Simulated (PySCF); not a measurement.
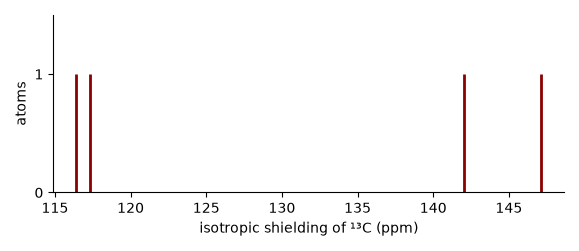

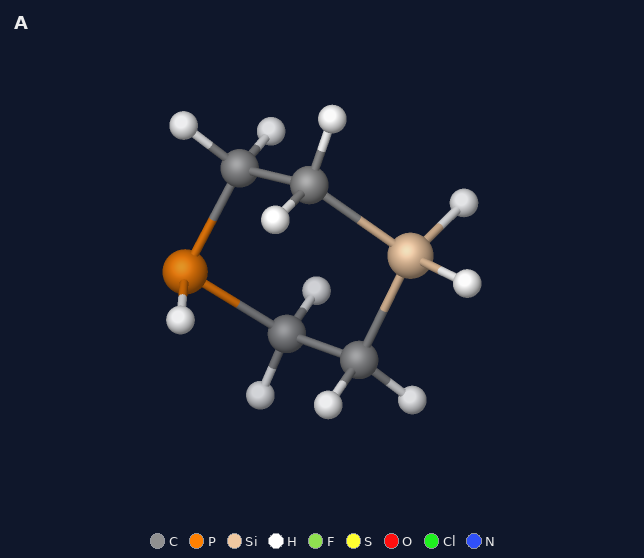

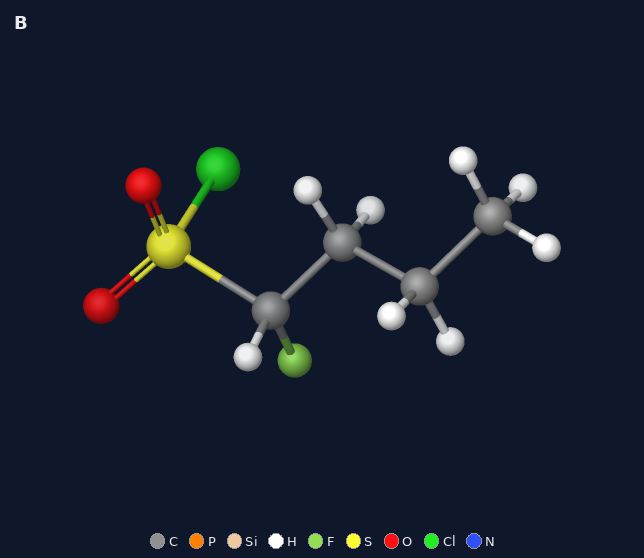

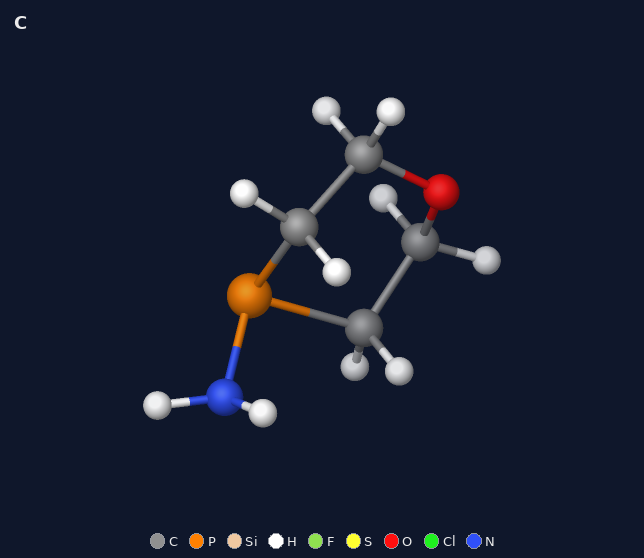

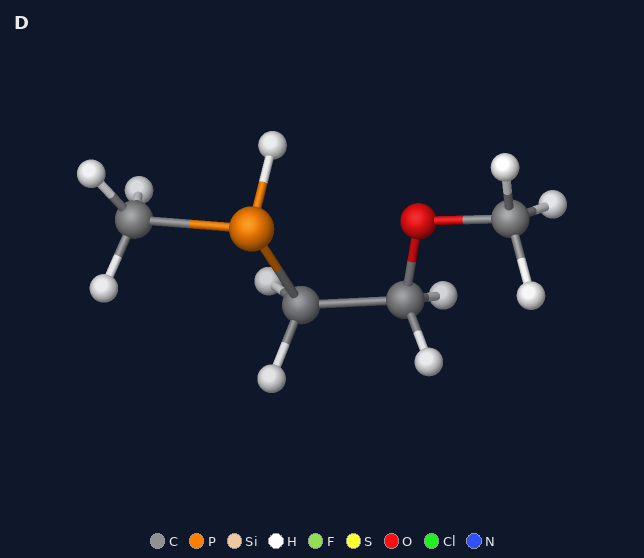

The sticks are computed shieldings of one of the molecules, for one fixed geometry (GFN2-xTB) with near-equal lines merged to their mean. Low shielding means a high chemical shift. Method: GIAO PBE0/pcSseg-1 NMR shielding, non-relativistic, gas phase (PySCF 2.14.0).

Question: Which molecule gives this pattern?

Answer: C, `NP1CCOCC1`. Its 4 C atoms give lines at 116.4, 117.3, 142.1, 147.1 ppm.

The geometry is semi-empirical. Around P, Si such bond lengths and angles can be off by a tenth of an ångström or more and by several degrees, and values that hang on the shape move with them.

Time and hardware: 4 timed runs behind this (PBE0/pcSseg-1 NMR shielding; inputs of 17 atoms) took 54 s to 1.9 min of wall time each, on one thread (processor not recorded).
